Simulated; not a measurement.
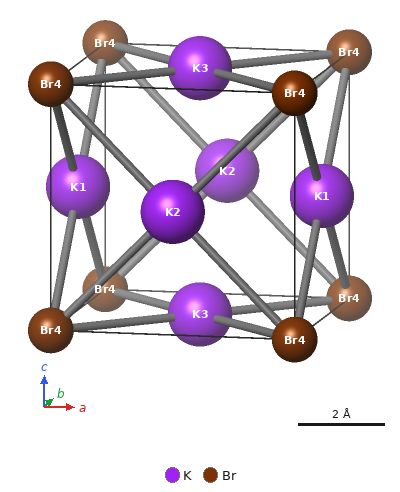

The input geometry (ball-and-stick view of the cell of the calculation, seen slightly off an axis; atoms are numbered from 1 in the order of the input).

Geometry relaxation of K3Br

K3Br (4 atoms in the cell), computed with DFT r2SCAN, scalar-relativistic, plane waves, PAW, no spin polarisation.

The structure was made by swapping elements on the sites of another compound; it need not be a known phase. It belongs to a series of runs on one base structure; here: Cu3Au (L1_2) type (Pm-3m, No. 221). Figures and captions count atoms from 1; the log counts them from 0 in places.

## The input
```yaml
crystal:
  lattice:
    - [5.8170333537, 0.0, 0.0]
    - [0.0, 5.8170333537, 0.0]
    - [0.0, 0.0, 5.8170333537]
  atoms:
    - { symbol: K, position: [0.0, 0.5, 0.5] }
    - { symbol: K, position: [0.5, 0.0, 0.5] }
    - { symbol: K, position: [0.5, 0.5, 0.0] }
    - { symbol: Br, position: [0.0, 0.0, 0.0] }
basis:
  ecutwfc: 500
kpoints:
  mp_grid: { grid: [8, 8, 8] }
hamiltonian:
  xc: r2scan
scf:
  occupations: { method: gaussian, width: 0.1 }
output:
  forces: true
  stress: true
  eigenvalues: true
relax:
  adjacent_minimum: "off"
  f_tol: 0.01
  max_steps: 80
  cell: { stress_tol: 0.05 }
```

Command:
```bash
dft run input.yaml --threads 1 --pin off --max-ram 2560MiB --backend cpu --events-out ev --progress --plain --runs-dir out
```

## What the program printed
```
Engine: dft, aarch64-unknown-linux-gnu
Pseudopotentials: kind: paw
Pseudopotential: K, paw, valence charge 9, recommended cutoff 500 eV (meta_gga), K.paw
Pseudopotential: Br, paw, valence charge 7, recommended cutoff 500 eV (meta_gga), Br.paw
Functional definition: r2SCAN
  parameter k0 = 0.174
  parameter k1 = 0.065
  parameter a1 = 4.9479
  exchange = r2scan_x(k0 = k0, k1 = k1, a1 = a1)
  correlation = r2scan_c
Crystal: 4 atoms, lattice volume = 196.836 Å³
Basis set: ecut = 500 eV, 4945 PW (Γ), exchange–correlation on 180×180×180 points (64 copies of the dense FFT grid, shifted against one another)
Bands: 21, of which v1, the nominal top of the filled ones, is band 17 counted from 1 (16 counted from 0)
Symmetry: 48 space group operations
Space group: Pm-3m (ITA 221), of the structure as read, at distance tolerance 5.8e-5 Å
k-points: 35 of 512
Non-local potential: K, projectors of the file, l = 0: 3, l = 1: 2, l = 2: 2
Non-local potential: Br, projectors of the file, l = 0: 2, l = 1: 2, l = 2: 2
PAW form: soft (Blöchl's): semilocal exchange-correlation on the pseudo side does not see the compensation charge
PAW frozen core: K, regenerated for the run's functional (the file was generated under x = pbe(κ = 0.804, μ = 0.2195149727645171), c = pbe(β = 0.06672455060314922))
PAW frozen core: Br, regenerated for the run's functional (the file was generated under x = pbe(κ = 0.804, μ = 0.2195149727645171), c = pbe(β = 0.06672455060314922))
PAW one-centre angular grid: K, 302 points (default); XC on 160 Gauss nodes
PAW one-centre angular grid: Br, 302 points (default); XC on 160 Gauss nodes
Initial density: superposition of atomic densities (neutral atoms: chi_scale 0, normalization atom), corrected by the library's trained network
Initial wavefunctions: pseudopotential atomic-orbital guess
Functional: x = r2scan, c = r2scan; τ floored in thin density (d = 2e-4 eV/Å³)
SCF iter   1: F=—  HF=-7423.040677 eV  |F-HF|=—  |Δ(HF+E_count)|=         —  Δρ=4.25e-3  dr2=1.65e-1  dr2_τ=7.84e-4  ethr=1.77e-3  ⟨swp⟩=6.0  Hψ=3632  notcnv=0
preconditioner: auto → Kerker (q_TF=auto, 2.036 Å⁻¹)  [metal: Δε(μ)=0.105 eV  Ē_g=5.143 eV  σ=0.100 eV  W_gap=0.45  n_scr=26 (ndim 8)  ℏωp=7.5 eV  f_vac=0.000  D(μ)=0.63/eV (n_scr^D=0)]
SCF iter   2: F=—  HF=-7423.042676 eV  |F-HF|=—  |Δ(HF+E_count)|=   2.00e-3  Δρ=2.97e-3  dr2=9.80e-2  dr2_τ=1.57e-4  ethr=4.84e-4  ⟨swp⟩=2.0  Hψ=1152  notcnv=0
SCF iter   3: F=—  HF=-7423.024030 eV  |F-HF|=—  |Δ(HF+E_count)|=   1.86e-2  Δρ=1.09e-3  dr2=1.59e-2  dr2_τ=1.04e-4  ethr=2.88e-4  ⟨swp⟩=2.0  Hψ=903  notcnv=0
SCF iter   4: F=—  HF=-7423.021412 eV  |F-HF|=—  |Δ(HF+E_count)|=   2.62e-3  Δρ=4.24e-4  dr2=7.05e-4  dr2_τ=9.56e-6  ethr=4.68e-5  ⟨swp⟩=2.0  Hψ=955  notcnv=0
SCF iter   5: F=—  HF=-7423.021837 eV  |F-HF|=—  |Δ(HF+E_count)|=   4.25e-4  Δρ=1.24e-4  dr2=6.77e-5  dr2_τ=9.54e-7  ethr=2.07e-6  ⟨swp⟩=3.0  Hψ=1345  notcnv=0
SCF iter   6: F=—  HF=-7423.021823 eV  |F-HF|=—  |Δ(HF+E_count)|=   1.37e-5  Δρ=1.81e-5  dr2=7.25e-7  dr2_τ=5.11e-8  ethr=1.99e-7  ⟨swp⟩=2.9  Hψ=1216  notcnv=0
SCF iter   7: F=-7423.021824 eV  HF=-7423.021824 eV  |F-HF|=1.92e-8  |Δ(HF+E_count)|=   5.92e-7  Δρ=4.63e-6  dr2=6.61e-8  dr2_τ=8.56e-9  ethr=2.94e-10  ⟨swp⟩=7.8  Hψ=4097  notcnv=0
SCF 1 converged in 7 iterations: F = -7423.021824 eV  dr2 = 6.61e-8
  greatest PAW one-centre occupation: 0.990 electrons in one spin orbital (limit 2), on the K atom at site 2 (counted from 0), in its partial waves of l = 0
relax step   1: F+E_penalty+E_count = -7423.02182408 eV  Δ(F+E_penalty+E_count) = +0.000e0 eV  max|allowed force component| = 2.531e-29 eV/Å  Δτ_max = 0.0000 Å  P = +0.242 GPa  Ω = 196.836 Å³  (7 SCF iters, dr2 threshold 1.00e-7 eV, accepted)
Crystal: 4 atoms, lattice volume = 198.330 Å³
Basis set: ecut = 500 eV, 5041 PW (Γ), exchange–correlation on 180×180×180 points (64 copies of the dense FFT grid, shifted against one another)
Initial density: handed on by an earlier stage of this run
Initial wavefunctions: those handed on with the density
iter 1 solved again at ethr=2.27e-6 eV; its pass at ethr=3.10e-3 eV (dr2=7.71e-4 eV) is discarded
SCF iter   1: F=—  HF=-7423.021465 eV  |F-HF|=—  |Δ(HF+E_count)|=         —  Δρ=2.72e-4  dr2=7.63e-4  dr2_τ=8.61e-4  ethr=2.27e-6  ⟨swp⟩=2.1  Hψ=3995  notcnv=0
preconditioner: auto → Resta (q_TF=auto, 2.033 Å⁻¹)  ε∞=3.0  [insulator: Δε(μ)=0.103 eV  Ē_g=5.299 eV  σ=0.100 eV  W_gap=0.51  n_scr=26 (ndim 8)  ℏωp=7.5 eV  f_vac=0.014  D(μ)=0.73/eV (n_scr^D=0)  ε∞_Penn≈3.0]
SCF iter   2: F=—  HF=-7423.023837 eV  |F-HF|=—  |Δ(HF+E_count)|=   2.37e-3  Δρ=9.86e-5  dr2=1.06e-4  dr2_τ=2.09e-6  ethr=2.24e-6  ⟨swp⟩=2.0  Hψ=1334  notcnv=0
SCF iter   3: F=—  HF=-7423.023754 eV  |F-HF|=—  |Δ(HF+E_count)|=   8.25e-5  Δρ=4.39e-5  dr2=7.24e-6  dr2_τ=8.03e-7  ethr=3.11e-7  ⟨swp⟩=2.0  Hψ=872  notcnv=0
SCF iter   4: F=—  HF=-7423.023754 eV  |F-HF|=—  |Δ(HF+E_count)|=   7.07e-7  Δρ=1.12e-5  dr2=6.24e-7  dr2_τ=8.37e-8  ethr=2.13e-8  ⟨swp⟩=2.9  Hψ=1209  notcnv=0
SCF iter   5: F=-7423.023754 eV  HF=-7423.023754 eV  |F-HF|=3.38e-8  |Δ(HF+E_count)|=   2.20e-7  Δρ=4.20e-6  dr2=6.42e-8  dr2_τ=1.27e-9  ethr=4.30e-10  ⟨swp⟩=7.0  Hψ=3615  notcnv=0
SCF 2 converged in 5 iterations: F = -7423.023754 eV  dr2 = 6.42e-8
  greatest PAW one-centre occupation: 0.990 electrons in one spin orbital (limit 2), on the K atom at site 1 (counted from 0), in its partial waves of l = 0
relax step   2: F+E_penalty+E_count = -7423.02375380 eV  Δ(F+E_penalty+E_count) = -1.930e-3 eV  max|allowed force component| = 2.554e-29 eV/Å  Δτ_max = 0.0000 Å  P = +0.192 GPa  Ω = 198.330 Å³  energy of the carried Pulay correction = -9.367e-5 eV  (5 SCF iters, dr2 threshold 1.46e-7 eV, accepted)
Crystal: 4 atoms, lattice volume = 204.331 Å³
Basis set: ecut = 500 eV, 5185 PW (Γ), exchange–correlation on 180×180×180 points (64 copies of the dense FFT grid, shifted against one another)
iter 1 solved again at ethr=3.41e-5 eV; its pass at ethr=3.10e-3 eV (dr2=1.16e-2 eV) is discarded
SCF iter   1: F=—  HF=-7422.987581 eV  |F-HF|=—  |Δ(HF+E_count)|=         —  Δρ=1.08e-3  dr2=1.21e-2  dr2_τ=1.33e-2  ethr=3.41e-5  ⟨swp⟩=1.9  Hψ=4095  notcnv=0
preconditioner: auto → Kerker (q_TF=auto, 2.023 Å⁻¹)  [metal: Δε(μ)=0.081 eV  Ē_g=5.237 eV  σ=0.100 eV  W_gap=0.40  n_scr=26 (ndim 8)  ℏωp=7.3 eV  f_vac=0.022  D(μ)=0.73/eV (n_scr^D=0)]
SCF iter   2: F=—  HF=-7423.028698 eV  |F-HF|=—  |Δ(HF+E_count)|=   4.11e-2  Δρ=6.16e-4  dr2=4.82e-3  dr2_τ=2.22e-5  ethr=3.41e-5  ⟨swp⟩=2.0  Hψ=1470  notcnv=0
SCF iter   3: F=—  HF=-7423.027288 eV  |F-HF|=—  |Δ(HF+E_count)|=   1.41e-3  Δρ=3.41e-4  dr2=8.67e-4  dr2_τ=7.00e-5  ethr=1.42e-5  ⟨swp⟩=2.0  Hψ=856  notcnv=0
SCF iter   4: F=—  HF=-7423.027141 eV  |F-HF|=—  |Δ(HF+E_count)|=   1.46e-4  Δρ=1.92e-4  dr2=2.21e-4  dr2_τ=4.06e-6  ethr=2.55e-6  ⟨swp⟩=1.9  Hψ=771  notcnv=0
SCF iter   5: F=—  HF=-7423.027160 eV  |F-HF|=—  |Δ(HF+E_count)|=   1.85e-5  Δρ=5.13e-5  dr2=7.18e-6  dr2_τ=2.21e-7  ethr=6.49e-7  ⟨swp⟩=2.0  Hψ=876  notcnv=0
SCF iter   6: F=—  HF=-7423.027109 eV  |F-HF|=—  |Δ(HF+E_count)|=   5.05e-5  Δρ=1.53e-5  dr2=6.82e-7  dr2_τ=4.20e-8  ethr=2.11e-8  ⟨swp⟩=2.3  Hψ=1169  notcnv=0
SCF iter   7: F=-7423.027110 eV  HF=-7423.027110 eV  |F-HF|=1.74e-8  |Δ(HF+E_count)|=   5.93e-7  Δρ=3.85e-6  dr2=6.51e-8  dr2_τ=1.98e-9  ethr=2.72e-10  ⟨swp⟩=5.0  Hψ=3922  notcnv=0
SCF 3 converged in 7 iterations: F = -7423.027110 eV  dr2 = 6.51e-8
relax step   3: F+E_penalty+E_count = -7423.02711007 eV  Δ(F+E_penalty+E_count) = -3.356e-3 eV  max|allowed force component| = 1.311e-29 eV/Å  Δτ_max = 0.0000 Å  P = +0.011 GPa  Ω = 204.331 Å³  energy of the carried Pulay correction = -4.628e-4 eV  (7 SCF iters, dr2 threshold 9.24e-8 eV, accepted)
Initial wavefunctions: pseudopotential atomic-orbital guess (no wavefunctions were taken with the density)
iter 1 solved again at ethr=6.35e-8 eV; its pass at ethr=3.10e-3 eV (dr2=2.16e-5 eV) is discarded
SCF iter   1: F=—  HF=-7423.027650 eV  |F-HF|=—  |Δ(HF+E_count)|=         —  Δρ=3.63e-5  dr2=3.10e-7  dr2_τ=1.30e-6  ethr=6.35e-8  ⟨swp⟩=4.5  Hψ=6253  notcnv=0
preconditioner: auto → Resta (q_TF=auto, 2.023 Å⁻¹)  ε∞=3.0  [insulator: Δε(μ)=0.100 eV  Ē_g=5.204 eV  σ=0.100 eV  W_gap=0.51  n_scr=26 (ndim 8)  ℏωp=7.3 eV  f_vac=0.017  D(μ)=0.74/eV (n_scr^D=0)  ε∞_Penn≈3.0]
SCF iter   2: F=—  HF=-7423.027599 eV  |F-HF|=—  |Δ(HF+E_count)|=   5.17e-5  Δρ=1.89e-5  dr2=8.13e-8  dr2_τ=1.02e-7  ethr=9.10e-10  ⟨swp⟩=2.5  Hψ=1327  notcnv=0
SCF iter   3: F=—  HF=-7423.027599 eV  |F-HF|=—  |Δ(HF+E_count)|=   2.49e-7  Δρ=1.07e-6  dr2=1.83e-9  dr2_τ=3.97e-10  ethr=2.39e-10  ⟨swp⟩=2.0  Hψ=1332  notcnv=0
SCF iter   4: F=—  HF=-7423.027599 eV  |F-HF|=—  |Δ(HF+E_count)|=   1.08e-9  Δρ=2.48e-7  dr2=2.42e-10  dr2_τ=1.97e-11  ethr=5.39e-12  ⟨swp⟩=2.0  Hψ=936  notcnv=0
SCF iter   5: F=-7423.027599 eV  HF=-7423.027599 eV  |F-HF|=1.27e-11  |Δ(HF+E_count)|=  1.00e-10  Δρ=5.61e-8  dr2=5.23e-12  dr2_τ=8.81e-13  ethr=1.00e-12  ⟨swp⟩=6.3  Hψ=3259  notcnv=0
SCF 4 converged in 5 iterations: F = -7423.027599 eV  dr2 = 5.23e-12
relax step   4: F+E_penalty+E_count = -7423.02759886 eV  Δ(F+E_penalty+E_count) = -4.888e-4 eV  max|allowed force component| = 1.515e-29 eV/Å  Δτ_max = 0.0000 Å  P = +0.012 GPa  Ω = 204.331 Å³  stress off target by 1.21e-2 GPa  SCF on the basis re-selected at this cell (its energy is not comparable with the rows above)  (5 SCF iters)
```

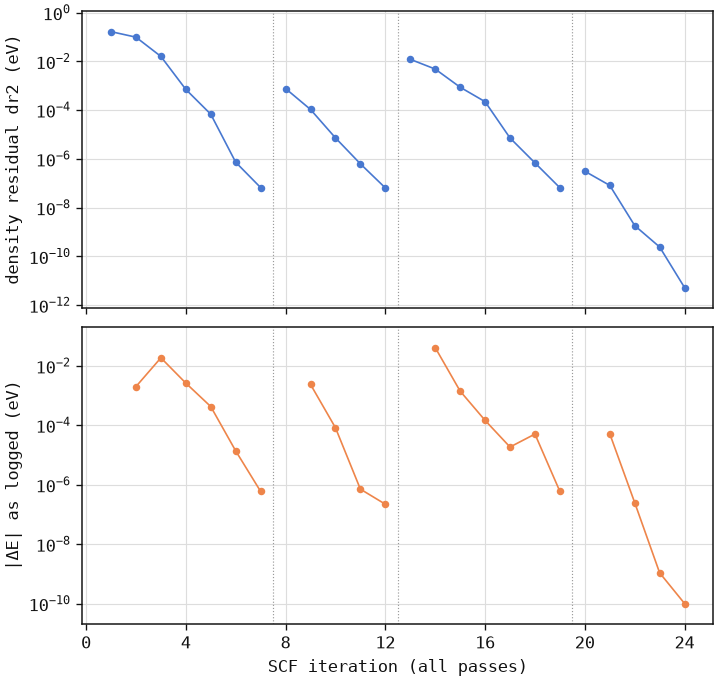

Convergence of the self-consistent field: density residual dr2 and size of the energy change against the SCF iteration. The dotted lines part the SCF passes of the relaxation: geometry steps, rejected trials and re-solves on a re-selected basis. The passes take 7, 5, 7 and 5 iterations.

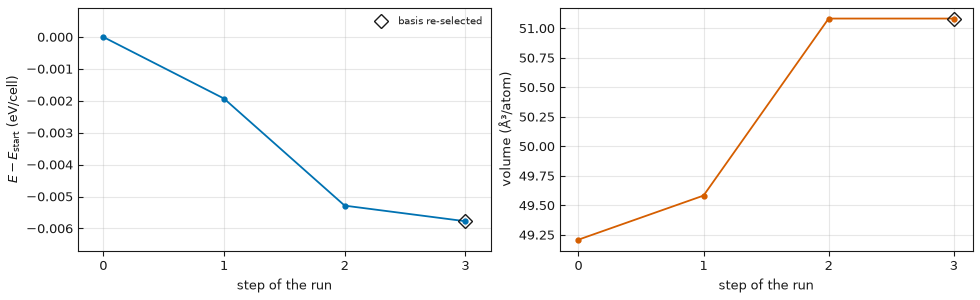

Progress of the relaxation, step by step (the first geometry is step 0 here and step 1 in the log).

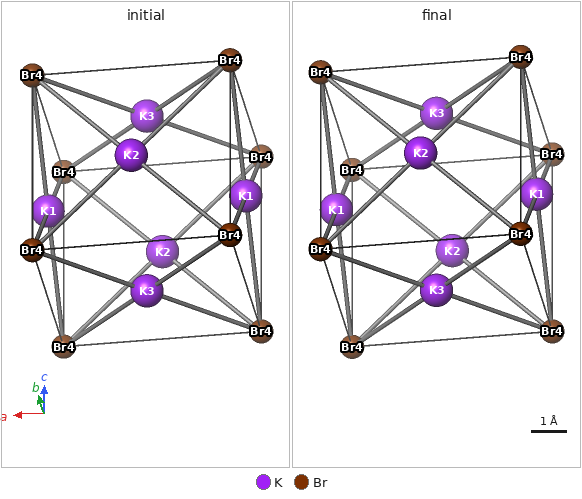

Before (left) and after (right) the relaxation, at one scale (ball-and-stick view of the cell of the calculation, seen at an oblique angle). The atoms keep their places relative to the cell (all moves are under 0.005 Å). Cell: a = b = c 5.817 → 5.890 Å (+1.3 %). Volume +3.8 %. Among the contacts that change: K1–Br4 4.113 → 4.165 Å. The space group stays Pm-3m (No. 221). After 2 geometry steps the energy has fallen by 5.3 meV per cell of the calculation. All forces vanish by symmetry, so only the cell relaxes. The pressure goes from 0.24 to 0.01 GPa. A last SCF at the same geometry on a re-selected plane-wave basis shifts the energy by −0.5 meV per cell of the calculation. (Atoms are counted from 1 in the order of the input.)

```
basis re-selected at this cell: Δ(F+E_penalty+E_count) = -4.888e-4 eV, ΔP = +0.001 GPa vs the last step (what re-selecting the basis moved, of the pressure what is left beyond the Pulay correction that the steps carried, after the strain that the cell walked since its last selection, with what the two solves' SCF thresholds leave and, on support functions, any second-order correction that the steps lacked; it is no measure of the basis error at this ecutwfc). This SCF's stress stands 1.21e-2 GPa from its target on what of the cell is left free (relax.cell.stress_tol is 5.00e-2 GPa) and its largest allowed force component is 1.52e-29 eV/Å (relax.f_tol is 1.00e-2 eV/Å): within both
SCF converged after 5 iterations
Free energy (F): -7423.027599 eV
Harris-Foulkes:  -7423.027599 eV  (|F-HF|=1.27e-11)
Internal energy: -7423.023910 eV  (E = F + TS)
E sigma→0 (E₀):  -7423.025755 eV
Entropy (-TS):   -0.003689 eV (-0.922 meV/atom)
Fermi energy:    3.613364 eV
--- Per-component energies (eV) ---
  E_band       = -445.340059
  E_kinetic    = 891.257852
  E_local      = -2292.487027  (includes V_loc(G=0)·N_el)
  E_nonlocal   = 108.350320
  E_hartree    = 781.829202
  E_xc         = -649.232808
  E_vxc        = -669.398517  (∫ρ·V_xc dr)
  E_paw        = -4634.025812  (= ΣΔE_a)
  E_vpaw       = -86.383259  (= ΣTr[D̂ρ^β])
  E_aug_tail   = -0.000006  (compensation charges beyond the density's cutoff)
  E_vtau       = 39.662156  (kinetic-family band-sum trace: ∫τ·v_τ [+ j·A + Jᵃ·Aᵃ] dr)
  E_ewald      = -1627.968882
  E_core_change = -0.746749  (= ΣΔE_core)
  E_smearing   = -0.003689  (= −TS)
  E_closure    = -0.000000  (closes the sum)
  Σ components = -7423.027599   (vs F -7423.027599, Δ=0.00e0)
--- Forces (eV/Å), atoms counted from 1 ---
  atom   1  K      0.00000000     0.00000000    -0.00000000
  atom   2  K      0.00000000     0.00000000    -0.00000000
  atom   3  K      0.00000000    -0.00000000    -0.00000000
  atom   4  Br    -0.00000000     0.00000000     0.00000000
  max |Σ_I F_I| component: 5.69e-29 eV/Å
--- Stress (GPa, compression-positive) ---
        0.012140       0.000000      -0.000000
        0.000000       0.012140      -0.000000
       -0.000000      -0.000000       0.012140
  P = ⅓ Tr σ = 0.0121 GPa (0.121 kbar)
--- Band table (eV; the first three rows and the last of 35) ---
  k-point 0: bands = ["-30.4313", "-30.4123", "-30.4123", "-13.2105", "-13.2105", "-13.2105", "-13.1502", "-13.1502", "-13.1502", "-13.0678", "-13.0334", "-13.0334", "-13.0334", "-0.8926", "-0.8926", "-0.8926", "1.6114", "4.9164", "4.9748", "4.9748", "6.2413"]
  k-point 1: bands = ["-30.4307", "-30.4129", "-30.4123", "-13.2152", "-13.2076", "-13.2076", "-13.1512", "-13.1512", "-13.1505", "-13.0683", "-13.0353", "-13.0353", "-13.0284", "-0.9371", "-0.8941", "-0.8941", "1.7267", "4.7936", "5.0520", "5.0717", "6.2018"]
  k-point 2: bands = ["-30.4289", "-30.4147", "-30.4123", "-13.2255", "-13.1998", "-13.1998", "-13.1542", "-13.1542", "-13.1514", "-13.0701", "-13.0401", "-13.0401", "-13.0167", "-1.0362", "-0.8975", "-0.8975", "2.0416", "4.3879", "5.2658", "5.3844", "6.1233"]
  k-point 34: bands = ["-30.4186", "-30.4186", "-30.4186", "-13.2250", "-13.2250", "-13.2250", "-13.2025", "-13.1042", "-13.1042", "-13.1042", "-13.0604", "-13.0062", "-13.0062", "-1.0132", "-1.0132", "-1.0132", "4.2193", "4.2560", "4.2560", "4.2560", "5.8913"]
--- Relaxed structure (3 steps of the walk, 3 accepted, 1 SCFs on fresh bases) ---
  F+E_penalty+E_count = -7423.02759886 eV   max|allowed force component| = 1.515e-29 eV/Å   (the final SCF, on the basis selected at the relaxed cell)
  cell:  # Å, volume = 204.3308 Å³
    - [5.889945562221444, -1.2037062152420224e-34, -3.5308715647099323e-34]
    - [-1.2037062152420224e-34, 5.889945562221444, 0.0]
    - [-3.5308715647099323e-34, 0.0, 5.8899455622214445]
  atoms:
    - { symbol: K, position: [-8.621993821222974e-36, 0.5, 0.5000000000000001] }
    - { symbol: K, position: [0.5, 8.837543669852091e-37, 0.5000000000000001] }
    - { symbol: K, position: [0.5, 0.5, 3.879897223491009e-37] }
    - { symbol: Br, position: [1.034639253802718e-36, 6.250945522597885e-37, -3.017697840136114e-37] }
```

## Trajectory as extended XYZ (Å, eV, eV/Å), 4 frames, from step=1 to step=4
```
4
Lattice="5.8170 0.0000 0.0000 0.0000 5.8170 0.0000 0.0000 0.0000 5.8170" Properties=species:S:1:pos:R:3:forces:R:3 step=1 energy=-7423.02182 pressure_GPa=0.24
K     0.0000    2.9085    2.9085    0.0000   0.0000   0.0000
K     2.9085    0.0000    2.9085    0.0000   0.0000   0.0000
K     2.9085    2.9085    0.0000    0.0000   0.0000   0.0000
Br    0.0000    0.0000    0.0000    0.0000   0.0000   0.0000
4
Lattice="5.8317 0.0000 0.0000 0.0000 5.8317 0.0000 0.0000 0.0000 5.8317" Properties=species:S:1:pos:R:3:forces:R:3 step=2 energy=-7423.02375 pressure_GPa=0.19
K     0.0000    2.9159    2.9159    0.0000   0.0000   0.0000
K     2.9159    0.0000    2.9159    0.0000   0.0000   0.0000
K     2.9159    2.9159    0.0000    0.0000   0.0000   0.0000
Br    0.0000    0.0000    0.0000    0.0000   0.0000   0.0000
4
Lattice="5.8899 0.0000 0.0000 0.0000 5.8899 0.0000 0.0000 0.0000 5.8899" Properties=species:S:1:pos:R:3:forces:R:3 step=3 energy=-7423.02711 pressure_GPa=0.01
K     0.0000    2.9450    2.9450    0.0000   0.0000   0.0000
K     2.9450    0.0000    2.9450    0.0000   0.0000   0.0000
K     2.9450    2.9450    0.0000    0.0000   0.0000   0.0000
Br    0.0000    0.0000    0.0000    0.0000   0.0000   0.0000
4
Lattice="5.8899 0.0000 0.0000 0.0000 5.8899 0.0000 0.0000 0.0000 5.8899" Properties=species:S:1:pos:R:3:forces:R:3 step=4 energy=-7423.02760 pressure_GPa=0.01
K     0.0000    2.9450    2.9450    0.0000   0.0000   0.0000
K     2.9450    0.0000    2.9450    0.0000   0.0000   0.0000
K     2.9450    2.9450    0.0000    0.0000   0.0000   0.0000
Br    0.0000    0.0000    0.0000    0.0000   0.0000   0.0000
```

## Summary

- outcome: converged
- space group (tolerance 0.01 Å): Pm-3m (221)
- electrons treated: 34
- free energy: −7423.0276 eV
- Fermi energy: 3.613 eV
- gap on the k-point mesh: none (metallic)
- pressure: 0.01 GPa
- final volume: 204.33 Å³
- largest force (length of the vector) at the end: under 0.001 eV/Å
- final cell: a = 5.890 Å, b = 5.890 Å, c = 5.890 Å, α = 90.00°, β = 90.00°, γ = 90.00°
- hardware: 1 thread of Arm Neoverse V1, 24 GiB of memory available, shared host
- wall time: 83 s
- peak memory: 0.85 GiB
